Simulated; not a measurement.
BSiH5ClF: nudged elastic band (part 1 of 2)

BSiH5ClF, computed with RKS PBE0-D4/6-31G*.

It belongs to a series of runs on one base structure; here: band between the two ends. Figures and captions count atoms from 1; the log counts them from 0 in places.

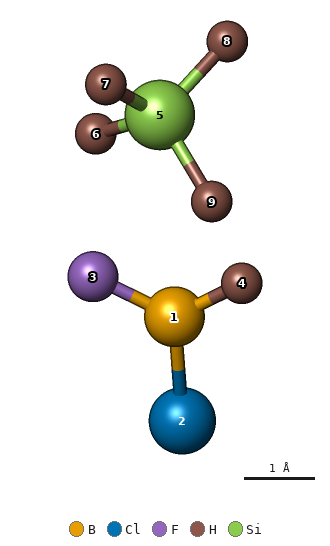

Figure 1. The input geometry (ball-and-stick view, seen at an oblique angle; atoms are numbered from 1 in the order of the input). Bond lengths as drawn: B–Cl 1.75 Å, B–F 1.31 Å, B–H 1.19 Å and H–Si 1.49 Å.

Summary:

```tsv
quantity	value
outcome	converged
highest image above the start	2.000 eV
highest image above the end	0.612 eV
hardware	1 thread of Arm Neoverse V2, 24 GiB of memory available, shared host
wall time	20 min
peak memory	0.17 GiB
```

Notes:

Whether the highest image is a saddle point, and of what order, was not checked.

Input file:
```yaml
crystal:
  periodic: [false, false, false]
  atoms:
    - { symbol: B, position_ang: [0.101065, -0.810825, 0.089331] }
    - { symbol: Cl, position_ang: [0.168066, -1.748831, 1.563501] }
    - { symbol: F, position_ang: [1.201778, -0.246324, -0.35558] }
    - { symbol: H, position_ang: [-0.922033, -0.698767, -0.508911] }
    - { symbol: Si, position_ang: [0.022193, 2.946407, 1.06174] }
    - { symbol: H, position_ang: [0.98531, 3.304379, 2.136132] }
    - { symbol: H, position_ang: [0.728903, 2.87101, -0.243655] }
    - { symbol: H, position_ang: [-1.056852, 3.967565, 0.989942] }
    - { symbol: H, position_ang: [-0.585932, 1.622187, 1.3742] }
basis:
  gaussian: { orbitals: "6-31G*" }
hamiltonian:
  xc: pbe0
  dispersion: d4
neb:
  order_check: false
  images: 9
  f_tol: 0.03
  max_iterations: 59
  final_atoms:
    - { symbol: B, position_ang: [0.20793915, 0.52832635, -0.33113901] }
    - { symbol: Cl, position_ang: [-0.7799889, -0.49830823, 2.35491046] }
    - { symbol: F, position_ang: [1.37541171, -0.10170857, -0.32493058] }
    - { symbol: H, position_ang: [-0.71858508, -0.0448613, -0.84045462] }
    - { symbol: Si, position_ang: [0.12108464, 2.42974576, 0.39607907] }
    - { symbol: H, position_ang: [0.90982918, 2.55841254, 1.6609727] }
    - { symbol: H, position_ang: [0.71462071, 3.38578086, -0.58766516] }
    - { symbol: H, position_ang: [-1.27641352, 2.86704363, 0.67472535] }
    - { symbol: H, position_ang: [0.08860012, 0.08236996, 3.10420179] }
  initial_path:
    images:
      - { positions_ang: [[0.101065, -0.810825, 0.089331], [0.168066, -1.748831, 1.563501], [1.201778, -0.246324, -0.35558], [-0.922033, -0.698767, -0.508911], [0.022193, 2.946407, 1.06174], [0.98531, 3.304379, 2.136132], [0.728903, 2.87101, -0.243655], [-1.056852, 3.967565, 0.989942], [-0.585932, 1.622187, 1.3742]] }
      - { positions_ang: [[0.08310957, -0.65010413, 0.07392632], [0.13210553, -1.39591896, 1.6952145], [1.19366145, -0.19907551, -0.41161458], [-0.9402167, -0.56241341, -0.52579422], [0.03724858, 2.78375985, 0.98950259], [0.92017384, 3.08150429, 2.11825861], [0.77083898, 2.87770287, -0.23696248], [-1.09540096, 3.71326531, 0.93438856], [-0.45902228, 1.5580807, 1.46978069]] }
      - { positions_ang: [[0.06515413, -0.48938326, 0.05852164], [0.09614507, -1.04300693, 1.82692799], [1.1855449, -0.15182702, -0.46764915], [-0.95840041, -0.42605982, -0.54267744], [0.05230416, 2.6211127, 0.91726517], [0.85503768, 2.85862958, 2.10038522], [0.81277495, 2.88439574, -0.23026995], [-1.13394992, 3.45896561, 0.87883512], [-0.33211255, 1.4939744, 1.56536139]] }
      - { positions_ang: [[0.0471987, -0.32866239, 0.04311696], [0.0601846, -0.69009489, 1.95864149], [1.17742835, -0.10457854, -0.52368373], [-0.97658411, -0.28970622, -0.55956065], [0.06735974, 2.45846556, 0.84502776], [0.78990151, 2.63575486, 2.08251183], [0.85471093, 2.8910886, -0.22357743], [-1.17249889, 3.20466592, 0.82328168], [-0.20520283, 1.4298681, 1.66094208]] }
      - { positions_ang: [[0.02924327, -0.16794153, 0.02771228], [0.02422414, -0.33718285, 2.09035499], [1.16931179, -0.05733005, -0.5797183], [-0.99476782, -0.15335263, -0.57644387], [0.08241531, 2.29581841, 0.77279035], [0.72476535, 2.41288015, 2.06463844], [0.89664691, 2.89778147, -0.2168849], [-1.21104785, 2.95036623, 0.76772824], [-0.0782931, 1.3657618, 1.75652277]] }
      - { positions_ang: [[0.01128783, -0.00722066, 0.0123076], [-0.01173633, 0.01572918, 2.22206849], [1.16119524, -0.01008156, -0.63575288], [-1.01295152, -0.01699904, -0.59332709], [0.09747089, 2.13317126, 0.70055294], [0.65962919, 2.19000544, 2.04676506], [0.93858289, 2.90447434, -0.21019238], [-1.24959681, 2.69606653, 0.7121748], [0.04861662, 1.3016555, 1.85210347]] }
      - { positions_ang: [[0.0506181, 0.09988874, -0.05638172], [-0.16538684, -0.0870783, 2.24863688], [1.20403854, -0.02840696, -0.57358842], [-0.95407823, -0.02257149, -0.64275259], [0.10219364, 2.19248616, 0.63965816], [0.70966919, 2.26368686, 1.96960659], [0.89379045, 3.00073564, -0.28568694], [-1.25496015, 2.73026195, 0.70468491], [0.05661332, 1.05779839, 2.10252313]] }
      - { positions_ang: [[0.08994836, 0.20699814, -0.12507105], [-0.31903736, -0.18988578, 2.27520528], [1.24688183, -0.04673237, -0.51142396], [-0.89520495, -0.02814394, -0.6921781], [0.10691639, 2.25180106, 0.57876339], [0.75970918, 2.33736828, 1.89244812], [0.84899801, 3.09699695, -0.36118149], [-1.26032349, 2.76445737, 0.69719502], [0.06461002, 0.81394129, 2.3529428]] }
      - { positions_ang: [[0.12927862, 0.31410755, -0.19376037], [-0.47268787, -0.29269327, 2.30177367], [1.28972512, -0.06505777, -0.4492595], [-0.83633166, -0.03371639, -0.74160361], [0.11163914, 2.31111596, 0.51786861], [0.80974918, 2.4110497, 1.81528964], [0.80420558, 3.19325825, -0.43667605], [-1.26568684, 2.79865279, 0.68970513], [0.07260672, 0.57008418, 2.60336246]] }
      - { positions_ang: [[0.16860888, 0.42121695, -0.26244969], [-0.62633839, -0.39550075, 2.32834207], [1.33256841, -0.08338317, -0.38709504], [-0.77745837, -0.03928885, -0.79102911], [0.11636189, 2.37043086, 0.45697384], [0.85978918, 2.48473112, 1.73813117], [0.75941314, 3.28951956, -0.51217061], [-1.27105018, 2.83284821, 0.68221524], [0.08060342, 0.32622707, 2.85378213]] }
      - { positions_ang: [[0.20793915, 0.52832635, -0.33113901], [-0.7799889, -0.49830823, 2.35491046], [1.37541171, -0.10170857, -0.32493058], [-0.71858508, -0.0448613, -0.84045462], [0.12108464, 2.42974576, 0.39607907], [0.90982918, 2.55841254, 1.6609727], [0.71462071, 3.38578086, -0.58766516], [-1.27641352, 2.86704363, 0.67472535], [0.08860012, 0.08236996, 3.10420179]] }
```

Command:
```bash
dft run input.yaml --threads 1 --pin off --max-ram 2048MiB --backend cpu --events-out ev --progress --plain --runs-dir out
```

What the program printed:
```
Engine: dft, aarch64-unknown-linux-gnu
Functional definition: PBE0
  parameter a = 0.25
  parameter kappa = 0.804
  parameter beta = 0.06672455060314922
  exchange = (1 - a)*pbe_x(kappa = kappa, mu = beta*pi^2/3) + a*exact_x
  correlation = pbe_c(beta = beta)
832 factors; integrals over basis functions are off by at most 7.1e-4 eV
mean field evaluation 1: about -23863.7568 eV, gradient 2.2e1 eV
mean field evaluation 2: about -23863.2230 eV, gradient 3.1e1 eV
mean field evaluation 4: about -23864.5758 eV, gradient 7.0e-1 eV
mean field evaluation 8: about -23864.5988 eV, gradient 7.1e-3 eV
mean field -23864.59879982 eV, -877.0078298874 hartree, gradient 2.5e-5 eV, S^2 0.000000; 0 other end points of the search recorded, 0 dependent functions left out
the calculation of the forces begins
reference -23864.59882638 eV, -877.0078308634 hartree; 25, 25 occupied and 53, 53 virtual orbitals, 832 factors
833 factors; integrals over basis functions are off by at most 7.9e-4 eV
mean field evaluation 16: about -23863.1438 eV, gradient 3.5e0 eV
mean field -23863.18779432 eV, -876.9559763915 hartree, gradient 1.0e-5 eV, S^2 0.000000; 0 other end points of the search recorded, 0 dependent functions left out
[... from here on the field's lines of each further geometry are left out, up to the last ...]
NEB iter   1: max|band force component| = 1.262e1 eV/Å  barrier→ = 6.0650 eV  barrier← = 4.6772 eV  Δτ_max = 0.1978 Å  (264 SCF iters)
NEB iter   2: max|band force component| = 4.567e0 eV/Å  barrier→ = 3.6579 eV  barrier← = 2.2702 eV  Δτ_max = 0.2000 Å  (274 SCF iters)
NEB iter   3: max|band force component| = 1.559e0 eV/Å  barrier→ = 2.7820 eV  barrier← = 1.3942 eV  Δτ_max = 0.2000 Å  (263 SCF iters)
NEB iter   4: max|band force component| = 2.334e0 eV/Å  barrier→ = 2.7084 eV  barrier← = 1.3207 eV  Δτ_max = 0.1003 Å  (252 SCF iters)
NEB iter   5: max|band force component| = 1.841e0 eV/Å  barrier→ = 2.6460 eV  barrier← = 1.2582 eV  Δτ_max = 0.1005 Å  (248 SCF iters)
NEB iter   6: max|band force component| = 1.045e0 eV/Å  barrier→ = 2.2575 eV  barrier← = 0.8697 eV  Δτ_max = 0.1005 Å  (239 SCF iters)
NEB iter   7: max|band force component| = 7.346e-1 eV/Å  barrier→ = 2.0281 eV  barrier← = 0.6403 eV  Δτ_max = 0.1006 Å  (234 SCF iters)
NEB iter   8: max|band force component| = 7.564e-1 eV/Å  barrier→ = 1.8833 eV  barrier← = 0.4955 eV  Δτ_max = 0.0507 Å  (239 SCF iters)
NEB iter   9: max|band force component| = 5.712e-1 eV/Å  barrier→ = 1.8521 eV  barrier← = 0.4643 eV  CI = image 6  Δτ_max = 0.0502 Å  (238 SCF iters)
NEB iter  10: max|band force component| = 5.148e-1 eV/Å  barrier→ = 1.8961 eV  barrier← = 0.5083 eV  CI = image 6  Δτ_max = 0.1019 Å  (237 SCF iters)
NEB iter  11: max|band force component| = 5.870e-1 eV/Å  barrier→ = 1.9995 eV  barrier← = 0.6117 eV  CI = image 6  Δτ_max = 0.0505 Å  (245 SCF iters)
NEB iter  12: max|band force component| = 4.279e-1 eV/Å  barrier→ = 2.0375 eV  barrier← = 0.6497 eV  CI = image 6  Δτ_max = 0.0504 Å  (237 SCF iters)
NEB iter  13: max|band force component| = 6.493e-1 eV/Å  barrier→ = 2.0455 eV  barrier← = 0.6577 eV  CI = image 6  Δτ_max = 0.0251 Å  (241 SCF iters)
NEB iter  14: max|band force component| = 2.001e-1 eV/Å  barrier→ = 2.0419 eV  barrier← = 0.6542 eV  CI = image 6  Δτ_max = 0.0503 Å  (242 SCF iters)
NEB iter  15: max|band force component| = 9.383e-2 eV/Å  barrier→ = 2.0362 eV  barrier← = 0.6485 eV  CI = image 6  Δτ_max = 0.1002 Å  (236 SCF iters)
NEB iter  16: max|band force component| = 5.889e-1 eV/Å  barrier→ = 2.0338 eV  barrier← = 0.6460 eV  CI = image 6  Δτ_max = 0.0499 Å  (234 SCF iters)
NEB iter  17: max|band force component| = 1.449e-1 eV/Å  barrier→ = 2.0302 eV  barrier← = 0.6425 eV  CI = image 6  Δτ_max = 0.1001 Å  (234 SCF iters)
NEB iter  18: max|band force component| = 1.252e0 eV/Å  barrier→ = 2.0246 eV  barrier← = 0.6368 eV  CI = image 6  Δτ_max = 0.0502 Å  (236 SCF iters)
NEB iter  19: max|band force component| = 9.475e-1 eV/Å  barrier→ = 2.0200 eV  barrier← = 0.6322 eV  CI = image 6  Δτ_max = 0.0997 Å  (241 SCF iters)
NEB iter  20: max|band force component| = 1.791e0 eV/Å  barrier→ = 2.0154 eV  barrier← = 0.6277 eV  CI = image 6  Δτ_max = 0.0503 Å  (240 SCF iters)
NEB iter  21: max|band force component| = 4.856e-1 eV/Å  barrier→ = 2.0120 eV  barrier← = 0.6242 eV  CI = image 6  Δτ_max = 0.0250 Å  (239 SCF iters)
NEB iter  22: max|band force component| = 1.855e-1 eV/Å  barrier→ = 2.0100 eV  barrier← = 0.6222 eV  CI = image 6  Δτ_max = 0.0501 Å  (240 SCF iters)
NEB iter  23: max|band force component| = 2.331e-1 eV/Å  barrier→ = 2.0074 eV  barrier← = 0.6196 eV  CI = image 6  Δτ_max = 0.0250 Å  (238 SCF iters)
NEB iter  24: max|band force component| = 3.891e-1 eV/Å  barrier→ = 2.0058 eV  barrier← = 0.6180 eV  CI = image 6  Δτ_max = 0.0125 Å  (231 SCF iters)
NEB iter  25: max|band force component| = 1.087e-1 eV/Å  barrier→ = 2.0050 eV  barrier← = 0.6173 eV  CI = image 6  Δτ_max = 0.0252 Å  (223 SCF iters)
NEB iter  26: max|band force component| = 3.511e-1 eV/Å  barrier→ = 2.0037 eV  barrier← = 0.6159 eV  CI = image 6  Δτ_max = 0.0125 Å  (231 SCF iters)
NEB iter  27: max|band force component| = 1.223e-1 eV/Å  barrier→ = 2.0030 eV  barrier← = 0.6153 eV  CI = image 6  Δτ_max = 0.0250 Å  (217 SCF iters)
NEB iter  28: max|band force component| = 2.143e-1 eV/Å  barrier→ = 2.0020 eV  barrier← = 0.6143 eV  CI = image 6  Δτ_max = 0.0125 Å  (230 SCF iters)
NEB iter  29: max|band force component| = 6.469e-2 eV/Å  barrier→ = 2.0016 eV  barrier← = 0.6138 eV  CI = image 6  Δτ_max = 0.0250 Å  (212 SCF iters)
NEB iter  30: max|band force component| = 3.328e-1 eV/Å  barrier→ = 2.0010 eV  barrier← = 0.6132 eV  CI = image 6  Δτ_max = 0.0125 Å  (239 SCF iters)
NEB iter  31: max|band force component| = 1.854e-1 eV/Å  barrier→ = 2.0007 eV  barrier← = 0.6129 eV  CI = image 6  Δτ_max = 0.0250 Å  (217 SCF iters)
NEB iter  32: max|band force component| = 1.697e-1 eV/Å  barrier→ = 2.0005 eV  barrier← = 0.6127 eV  CI = image 6  Δτ_max = 0.0125 Å  (227 SCF iters)
NEB iter  33: max|band force component| = 2.292e-1 eV/Å  barrier→ = 2.0003 eV  barrier← = 0.6126 eV  CI = image 6  Δτ_max = 0.0062 Å  (214 SCF iters)
NEB iter  34: max|band force component| = 9.162e-2 eV/Å  barrier→ = 2.0003 eV  barrier← = 0.6125 eV  CI = image 6  Δτ_max = 0.0125 Å  (201 SCF iters)
NEB iter  35: max|band force component| = 4.052e-2 eV/Å  barrier→ = 2.0002 eV  barrier← = 0.6124 eV  CI = image 6  Δτ_max = 0.0250 Å  (206 SCF iters)
NEB iter  36: max|band force component| = 4.499e-2 eV/Å  barrier→ = 2.0001 eV  barrier← = 0.6124 eV  CI = image 6  Δτ_max = 0.0125 Å  (221 SCF iters)
NEB iter  37: max|band force component| = 4.351e-2 eV/Å  barrier→ = 2.0001 eV  barrier← = 0.6123 eV  CI = image 6  Δτ_max = 0.0125 Å  (200 SCF iters)
NEB iter  38: max|band force component| = 2.130e-1 eV/Å  barrier→ = 2.0000 eV  barrier← = 0.6123 eV  CI = image 6  Δτ_max = 0.0062 Å  (211 SCF iters)
NEB iter  39: max|band force component| = 9.642e-2 eV/Å  barrier→ = 2.0000 eV  barrier← = 0.6122 eV  CI = image 6  Δτ_max = 0.0125 Å  (200 SCF iters)
NEB iter  40: max|band force component| = 1.262e-1 eV/Å  barrier→ = 2.0000 eV  barrier← = 0.6122 eV  CI = image 6  Δτ_max = 0.0063 Å  (196 SCF iters)
NEB iter  41: max|band force component| = 1.195e-1 eV/Å  barrier→ = 2.0000 eV  barrier← = 0.6122 eV  CI = image 6  Δτ_max = 0.0031 Å  (187 SCF iters)
NEB iter  42: max|band force component| = 3.059e-2 eV/Å  barrier→ = 2.0000 eV  barrier← = 0.6122 eV  CI = image 6  Δτ_max = 0.0063 Å  (181 SCF iters)
NEB iter  43: max|band force component| = 3.338e-2 eV/Å  barrier→ = 2.0000 eV  barrier← = 0.6122 eV  CI = image 6  Δτ_max = 0.0125 Å  (180 SCF iters)
NEB iter  44: max|band force component| = 4.665e-2 eV/Å  barrier→ = 2.0000 eV  barrier← = 0.6122 eV  CI = image 6  Δτ_max = 0.0063 Å  (188 SCF iters)
```
